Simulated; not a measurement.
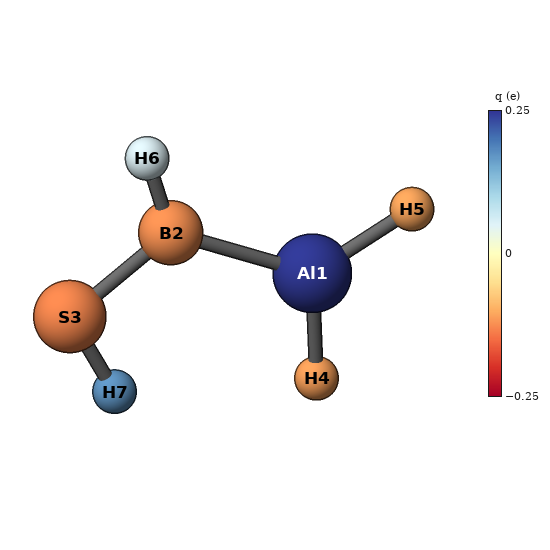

Atoms are coloured by their Mulliken charges. The computed structure is the end point of a PBE0-D4/def2-TZVP optimisation. No frequency run is at hand to confirm it as a minimum. Level of theory: RKS PBE0-D4/def2-TZVP.

> Which atom carries the highest charge (most positive or least negative)?

Al1 (0.24 e).

> And the lowest?

S3 (−0.13 e).

Give the Mulliken charges atom by atom.

```tsv
atom	value (e)
Al1	0.24
B2	−0.12
S3	−0.13
H4	−0.11
H5	−0.11
H6	0.05
H7	0.17
```

Mulliken values depend strongly on the basis set and can even reverse the polarity of a bond.

Run time: the PBE0-D4/def2-TZVP relaxation behind this (7 atoms in its input) took 22 s of wall time on 2 threads of Arm Neoverse V1. The host was shared, so the time is rough. The program was a development build.
